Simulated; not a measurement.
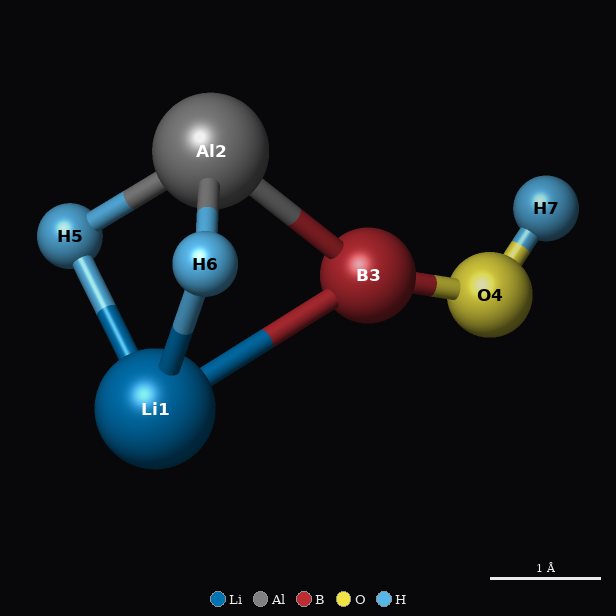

The view is orthographic, and the bar gives the scale. The geometry was computed by an optimisation with PBE0-D4/def2-TZVP. No frequency run is at hand to confirm it as a minimum.

Give an XYZ file in the frame of the picture: x to the right, y up, z towards the viewer, origin at the mean of the atomic positions.

```xyz
7
AlBH3LiO
Li  -1.25  -1.33   0.58
Al  -0.74   1.02   0.57
B    0.69  -0.12  -0.43
O    1.80  -0.29  -1.11
H   -2.03   0.24  -0.19
H   -0.79  -0.01   1.89
H    2.32   0.50  -1.32
```

Run time: the PBE0-D4/def2-TZVP run behind this (7 atoms in its input) needed 19 s on 2 threads of Arm Neoverse V2. The host was shared with other jobs. The program was a development build.
